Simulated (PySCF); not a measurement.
**C₄H₃NO₂S: NMR shifts at several levels of theory**

How much do the NMR shifts of C₄H₃NO₂S (`O=[N+]([O-])c1cccs1`) depend on the level of theory, and what does each level cost?

The runs use PySCF 2.14.0, with density-fitted response routines of our own; the level of theory stands in each step. All values are computed, except where a source is named. Atoms are numbered from 0 throughout.

## Step 1: The starting structure

11 atoms, charge 0, multiplicity 1; geometry from: GFN2-xTB.

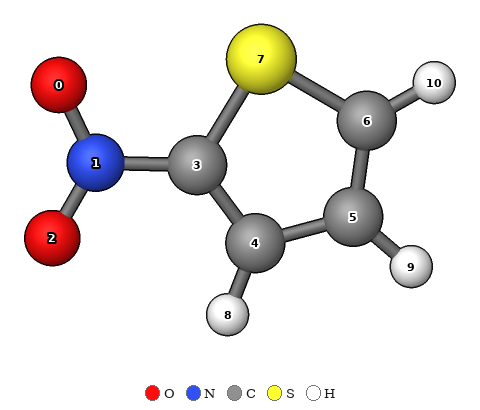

As it starts; oxygen red, nitrogen blue, carbon grey, sulfur yellow, hydrogen white, atoms numbered.

## Step 2: Relaxing the molecule at PBE0-D3(BJ)/def2-SVP

The job: settings as JSON, then the geometry in Å.

```
{"job": {"xc": "PBE0", "basis": "def2-SVP", "d3": "d3bj", "grid": 1, "kind": "geom"}, "charge": 0, "multiplicity": 1}
O      2.566421     1.411513    -0.053147
N      2.081219     0.299704    -0.136178
O      2.702628    -0.730984    -0.298980
C      0.681027     0.205568    -0.034498
C     -0.099047    -0.922257    -0.095863
C     -1.458303    -0.611707     0.047189
C     -1.674337     0.727979     0.211947
S     -0.237316     1.651442     0.198296
H      0.305603    -1.907694    -0.236545
H     -2.245203    -1.343230     0.029916
H     -2.617268     1.222337     0.341899
```

Run with:

```bash
$ OMP_NUM_THREADS=1 python probes_run.py task.json out
```

One launch serves the whole session: the jobs run in the order shown.

Standard output:

```text
step   0  E = -756.59520938  max force = 0.018469
step   1  E = -756.59655776  max force = 0.004184
step   2  E = -756.59655064  max force = 0.002200
step   3  E = -756.59657277  max force = 0.002980
step   4  E = -756.59660416  max force = 0.001478
step   5  E = -756.59660972  max force = 0.001286
step   6  E = -756.59661064  max force = 0.000884
step   7  E = -756.59661427  max force = 0.000333
optimisation converged
```

Wall time 56 s (1 thread of Arm Neoverse V1, shared host); peak memory 0.51 GiB.

Relaxation path:

```tsv
step	energy from step 0 (eV)	largest force component (eV/Å)
0	0.0000	0.9497
1	-0.0367	0.2152
2	-0.0365	0.1131
3	-0.0371	0.1532
4	-0.0380	0.0760
5	-0.0381	0.0661
6	-0.0381	0.0455
7	-0.0382	0.0171
```

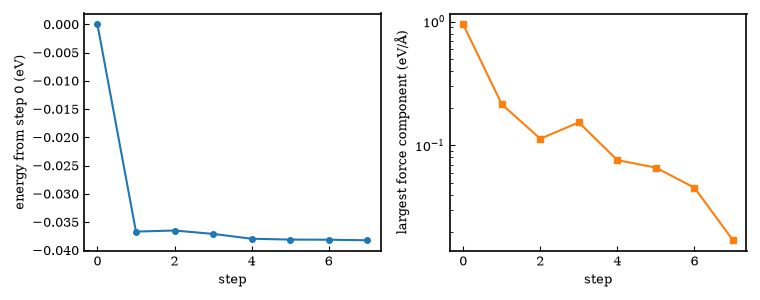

Energy and largest force along the relaxation.

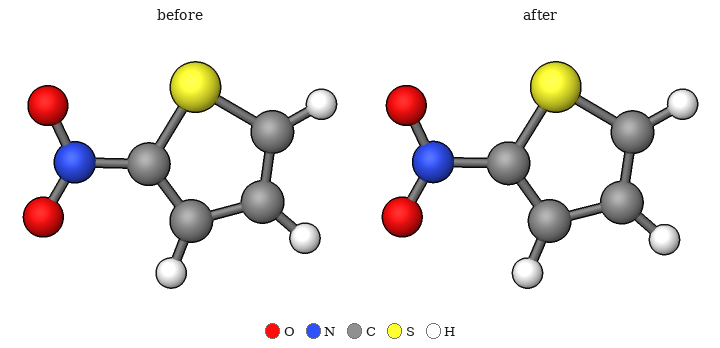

The geometry before (left) and after (right).

Distances of close pairs at the start and the end, largest changes first:

```tsv
bond	before (Å)	after (Å)	change (Å)
N1–C3	1.407	1.436	+0.029
C6–H10	1.073	1.090	+0.017
C5–H9	1.075	1.090	+0.016
C4–H8	1.075	1.089	+0.015
C4–C5	1.402	1.416	+0.014
C3–S7	1.729	1.720	-0.009
C5–C6	1.367	1.376	+0.009
C6–S7	1.708	1.712	+0.004
```

The end geometry stands in the next job.

```tsv
at the end point	value
point group (found at 0.08 Å tolerance)	Cs
rotational constants (GHz, main isotopes)	3.834, 1.529, 1.093
dipole moment (D)	4.69
```

## Step 3: Nuclear shieldings: B3LYP/pcSseg-1

The job: settings as JSON, then the geometry in Å.

```
{"job": {"kind": "nmr", "xc": "B3LYP", "basis": "pcSseg-1", "pop": false}, "charge": 0, "multiplicity": 1}
O      2.548550     1.335396    -0.082975
N      2.066026     0.223452    -0.156217
O      2.676042    -0.808388    -0.327731
C      0.638951     0.130981    -0.026831
C     -0.113251    -1.015061    -0.080369
C     -1.488888    -0.724380     0.085363
C     -1.722246     0.620561     0.257359
S     -0.289437     1.556942     0.221271
H      0.329062    -1.998849    -0.232035
H     -2.279640    -1.474873     0.078519
H     -2.682768     1.113761     0.404680
```

Level: GIAO B3LYP/pcSseg-1 NMR shielding, non-relativistic, gas phase.

Standard output:

```text
coarse grid: 11064 points
cycle   1  E = -757.1247297015  dE =  1.937e+00  |g| = 1.220e+00  |ddm| = 3.604e+00
cycle   2  E = -756.3855686754  dE =  7.392e-01  |g| = 2.436e+00  |ddm| = 2.363e+00
cycle   3  E = -757.3816257011  dE = -9.961e-01  |g| = 1.954e-01  |ddm| = 1.702e+00
cycle   4  E = -757.3799034579  dE =  1.722e-03  |g| = 2.190e-01  |ddm| = 3.299e-01
cycle   5  E = -757.3896823606  dE = -9.779e-03  |g| = 7.208e-02  |ddm| = 1.865e-01
cycle   6  E = -757.3906366577  dE = -9.543e-04  |g| = 1.913e-02  |ddm| = 6.219e-02
cycle   7  E = -757.3907114043  dE = -7.475e-05  |g| = 5.392e-03  |ddm| = 1.803e-02
cycle   8  E = -757.3907183834  dE = -6.979e-06  |g| = 1.619e-03  |ddm| = 5.674e-03
final grid: 106104 points
cycle   9  E = -757.4726285915  dE = -1.847e-05  |g| = 7.601e-03  |ddm| = 2.853e-02
cycle  10  E = -757.4725988906  dE =  2.970e-05  |g| = 1.411e-02  |ddm| = 1.690e-02
cycle  11  E = -757.4726405383  dE = -4.165e-05  |g| = 1.068e-03  |ddm| = 1.166e-02
cycle  12  E = -757.4726406773  dE = -1.390e-07  |g| = 6.532e-04  |ddm| = 1.093e-03
cycle  13  E = -757.4726407538  dE = -7.647e-08  |g| = 1.961e-04  |ddm| = 5.878e-04
cycle  14  E = -757.4726407616  dE = -7.823e-09  |g| = 3.946e-05  |ddm| = 1.635e-04
cycle  15  E = -757.4726407619  dE = -3.033e-10  |g| = 1.558e-05  |ddm| = 3.920e-05
converged SCF energy = -757.4726407619

GIAO shielding tensors (ppm)
atom      isotropic    diamagn.    paramagn.     s11        s22        s33       span
  0 O     -293.778     397.924    -691.702   -604.435   -411.818    134.920    739.355
  1 N     -126.880     310.034    -436.913   -273.254   -153.411     46.026    319.281
  2 O     -282.085     397.924    -680.009   -608.882   -415.256    177.884    786.766
  3 C       14.256     258.721    -244.465    -35.606     23.130     55.243     90.849
  4 C       45.539     252.397    -206.858    -28.272     13.130    151.757    180.030
  5 C       47.506     252.639    -205.133    -33.384     31.879    144.022    177.406
  6 C       37.207     260.801    -223.594    -59.565     35.111    136.076    195.641
  7 S      250.797    1055.847    -805.050    108.467    231.943    411.981    303.514
  8 H       23.514      30.146      -6.633     20.935     23.870     25.736      4.801
  9 H       24.411      29.678      -5.267     21.439     24.517     27.276      5.837
 10 H       24.188      29.744      -5.555     21.527     24.475     26.563      5.036
```

Run time: 14 s. Hardware: 1 thread of Arm Neoverse V1, shared host; peak memory 0.95 GiB.

The references, computed at this level on geometries of the same kind, shield at (ppm): ¹H TMS 31.38, ¹³C TMS 179.2, ¹⁵N NH3 263.5, ¹⁷O H2O 334.0, ³³S CS2 485. Their shielding less the atom's gives the shift. The references are single molecules in the gas phase, so shifts against H2O, NH3, PH3, H3PO4 or CFCl3 are not on the usual liquid scales and can be off by tens of ppm. Atoms listed in one row are averaged.

```tsv
atoms	environment	σ (ppm)	δ (ppm)
C3	aromatic carbon bearing nitrogen	14.3	165.0
C6	aromatic CH next to the ring sulfur	37.2	142.0
C4	aromatic CH	45.5	133.7
C5	aromatic CH	47.5	131.7
H8	hydrogen on an aromatic CH	23.51	7.87
H10	hydrogen on an aromatic CH next to the ring sulfur	24.19	7.19
H9	hydrogen on an aromatic CH	24.41	6.97
O0, O2	oxygen bonded to N	-287.9	622.0
N1	nitro nitrogen	-126.9	390.4
S7	aromatic ring sulfur	251	235
```

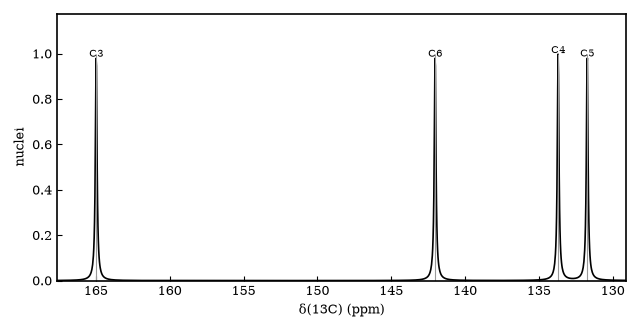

¹³C lines at the computed shifts, without couplings. Lines are broadened to a width of 0.13 ppm (Lorentzian).

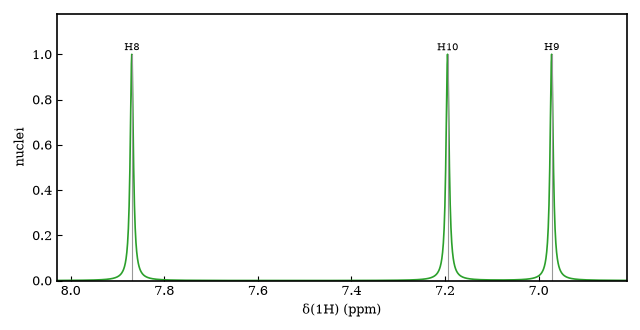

¹H lines at the computed shifts, without couplings. Lines are broadened to a width of 0.01 ppm (Lorentzian).

Ring of atoms C3, C4, C5, C6, S7: NICS(0) -12.1, NICS(1) -10.5, NICS(1)zz -23.5 ppm (means of both faces).

## Step 4: NMR shieldings: PBE0/pcSseg-1

Same as in step 3 but for these lines:

```diff
@@ -1,2 +1,2 @@
-{"job": {"kind": "nmr", "xc": "B3LYP", "basis": "pcSseg-1", "pop": false}, "charge": 0, "multiplicity": 1}
+{"job": {"kind": "nmr", "xc": "PBE0", "basis": "pcSseg-1", "pop": false}, "charge": 0, "multiplicity": 1}
 O      2.548550     1.335396    -0.082975
```

With the program's defaults for keys left out, this is: GIAO PBE0/pcSseg-1 NMR shielding, non-relativistic, gas phase.

Standard output:

```text
coarse grid: 11064 points
cycle   1  E = -756.6058449901  dE =  1.984e+00  |g| = 1.162e+00  |ddm| = 3.616e+00
cycle   2  E = -756.0277523248  dE =  5.781e-01  |g| = 2.209e+00  |ddm| = 2.108e+00
cycle   3  E = -756.8446048942  dE = -8.169e-01  |g| = 1.573e-01  |ddm| = 1.476e+00
cycle   4  E = -756.8439031422  dE =  7.018e-04  |g| = 1.684e-01  |ddm| = 2.678e-01
cycle   5  E = -756.8500600694  dE = -6.157e-03  |g| = 4.971e-02  |ddm| = 1.468e-01
cycle   6  E = -756.8505047502  dE = -4.447e-04  |g| = 1.442e-02  |ddm| = 4.373e-02
cycle   7  E = -756.8505456127  dE = -4.086e-05  |g| = 4.043e-03  |ddm| = 1.335e-02
cycle   8  E = -756.8505495764  dE = -3.964e-06  |g| = 1.156e-03  |ddm| = 4.214e-03
final grid: 106104 points
cycle   9  E = -756.9204188328  dE = -3.564e-06  |g| = 1.492e-02  |ddm| = 3.519e-02
cycle  10  E = -756.9203249587  dE =  9.387e-05  |g| = 2.612e-02  |ddm| = 3.207e-02
cycle  11  E = -756.9204629761  dE = -1.380e-04  |g| = 1.182e-03  |ddm| = 2.148e-02
cycle  12  E = -756.9204631771  dE = -2.010e-07  |g| = 6.854e-04  |ddm| = 1.312e-03
cycle  13  E = -756.9204632670  dE = -8.989e-08  |g| = 2.238e-04  |ddm| = 5.943e-04
cycle  14  E = -756.9204632752  dE = -8.195e-09  |g| = 7.775e-05  |ddm| = 2.019e-04
cycle  15  E = -756.9204632765  dE = -1.279e-09  |g| = 2.855e-05  |ddm| = 8.252e-05
cycle  16  E = -756.9204632766  dE = -1.876e-10  |g| = 6.778e-06  |ddm| = 2.794e-05
converged SCF energy = -756.9204632766

GIAO shielding tensors (ppm)
atom      isotropic    diamagn.    paramagn.     s11        s22        s33       span
  0 O     -288.759     396.688    -685.447   -597.747   -409.232    140.703    738.450
  1 N     -119.447     310.165    -429.612   -266.390   -146.038     54.087    320.477
  2 O     -276.855     396.593    -673.449   -601.997   -412.294    183.725    785.722
  3 C       22.028     258.600    -236.571    -27.889     32.035     61.939     89.827
  4 C       51.055     252.168    -201.113    -22.117     18.421    156.861    178.978
  5 C       53.020     252.868    -199.848    -26.818     36.602    149.275    176.093
  6 C       43.758     261.169    -217.411    -51.436     40.778    141.933    193.369
  7 S      275.657    1055.213    -779.556    137.930    253.092    435.949    298.019
  8 H       23.293      29.733      -6.440     20.544     23.665     25.671      5.127
  9 H       24.174      29.443      -5.269     21.052     24.281     27.190      6.138
 10 H       23.958      29.576      -5.618     21.127     24.312     26.435      5.308
```

Wall time 14 s (1 thread of Arm Neoverse V1, shared host); peak memory 0.91 GiB.

This run: δ C3 162.4, C6 140.6, C4 133.4, C5 131.4, H8 7.97, H10 7.31 ppm.

## Step 5: NMR shieldings: PBE0/STO-3G

Same as in step 4 but for these lines:

```diff
@@ -1,2 +1,2 @@
-{"job": {"kind": "nmr", "xc": "PBE0", "basis": "pcSseg-1", "pop": false}, "charge": 0, "multiplicity": 1}
+{"job": {"kind": "nmr", "xc": "PBE0", "basis": "STO-3G", "pop": true}, "charge": 0, "multiplicity": 1}
 O      2.548550     1.335396    -0.082975
```

With the program's defaults for keys left out, this is: GIAO PBE0/STO-3G NMR shielding, non-relativistic, gas phase.

Standard output:

```text
coarse grid: 11064 points
cycle   1  E = -747.6736575583  dE =  2.115e+00  |g| = 9.693e-01  |ddm| = 5.235e+00
cycle   2  E = -747.3944568520  dE =  2.792e-01  |g| = 1.440e+00  |ddm| = 3.034e+00
cycle   3  E = -747.9296322916  dE = -5.352e-01  |g| = 2.205e-01  |ddm| = 2.063e+00
cycle   4  E = -747.9382468496  dE = -8.615e-03  |g| = 1.497e-01  |ddm| = 4.721e-01
cycle   5  E = -747.9420520352  dE = -3.805e-03  |g| = 1.047e-01  |ddm| = 2.901e-01
cycle   6  E = -747.9454253537  dE = -3.373e-03  |g| = 1.311e-02  |ddm| = 1.388e-01
cycle   7  E = -747.9454783173  dE = -5.296e-05  |g| = 3.143e-03  |ddm| = 2.020e-02
cycle   8  E = -747.9454810896  dE = -2.772e-06  |g| = 9.223e-04  |ddm| = 4.756e-03
final grid: 106104 points
cycle   9  E = -747.9035909775  dE =  6.881e-06  |g| = 9.355e-03  |ddm| = 2.243e-02
cycle  10  E = -747.9035658792  dE =  2.510e-05  |g| = 1.325e-02  |ddm| = 2.922e-02
cycle  11  E = -747.9036155249  dE = -4.965e-05  |g| = 2.013e-03  |ddm| = 1.757e-02
cycle  12  E = -747.9036167937  dE = -1.269e-06  |g| = 3.090e-04  |ddm| = 2.773e-03
cycle  13  E = -747.9036168227  dE = -2.892e-08  |g| = 8.541e-05  |ddm| = 5.009e-04
cycle  14  E = -747.9036168248  dE = -2.194e-09  |g| = 2.721e-05  |ddm| = 1.461e-04
cycle  15  E = -747.9036168251  dE = -2.246e-10  |g| = 6.599e-06  |ddm| = 3.954e-05
converged SCF energy = -747.9036168251

GIAO shielding tensors (ppm)
atom      isotropic    diamagn.    paramagn.     s11        s22        s33       span
  0 O     -252.857     384.233    -637.089   -737.962   -306.293    285.685   1023.646
  1 N      107.533     316.374    -208.841     -2.214    147.204    177.609    179.823
  2 O     -244.470     383.899    -628.369   -746.910   -296.472    309.971   1056.882
  3 C       98.782     259.931    -161.149     50.214     97.194    148.938     98.724
  4 C      131.682     256.502    -124.820     76.497    113.328    205.220    128.723
  5 C      128.299     255.915    -127.616     67.634    118.257    199.006    131.372
  6 C      114.854     258.189    -143.335     40.619    111.434    192.510    151.891
  7 S      542.797    1044.062    -501.266    447.122    491.671    689.598    242.476
  8 H       25.488      30.993      -5.505     21.641     25.248     29.576      7.935
  9 H       26.093      29.943      -3.850     22.479     25.976     29.825      7.345
 10 H       25.755      29.866      -4.111     22.871     26.475     27.919      5.048
```

It took 4.1 s on 1 thread of Arm Neoverse V1, shared host; peak memory 0.45 GiB.

In short: δ C3 135.9, C6 119.8, C5 106.4, C4 103.0, H8 7.12, H10 6.85 ppm.

(Continued in part 2 of 2.)
